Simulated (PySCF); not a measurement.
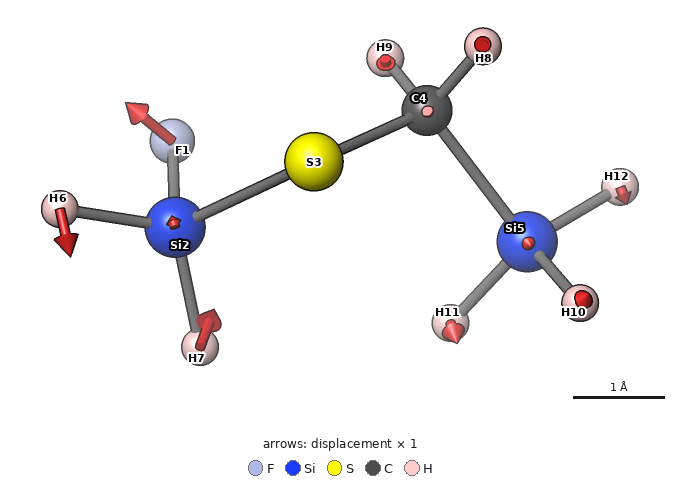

This is a relaxation of CH$_{7}$FSSi$_{2}$. The starting structure is drawn; red arrows show the displacements, at their true length. The two geometries are superimposed by the best rigid fit.

A ball-and-stick model, seen at a tilt.

The start comes from GFN2-xTB. Its atoms were then displaced at random by about 0.01 Å.

Level of theory: PBE0-D3(BJ)/def2-SVP geometry optimisation, gas phase (PySCF 2.14.0, density-fitted response routines). 

### What happened in the run?

The energy falls by 4.77 kcal/mol in 7 geometry steps. The largest move after the best rigid fit is that of F1, 0.77 Å. By element the largest moves are F 0.77 Å, H 0.67 Å, Si 0.15 Å, C 0.11 Å, S 0.08 Å. Near-neighbour distances that change, for instance: S3–C4 1.792 → 1.840 Å, Si2–H7 1.444 → 1.486 Å, C4–Si5 1.933 → 1.892 Å, Si5–H12 1.459 → 1.496 Å. Bond angles that change, for instance: H6–Si2–H7 117.4° → 113.2°, F1–Si2–H6 106.2° → 109.6°, C4–Si5–H12 106.8° → 109.9°. Among other motions, groups turn about Si2–S3 by about 30°. The run took 41 s on 1 thread of Arm Neoverse V1, with other jobs on the host.
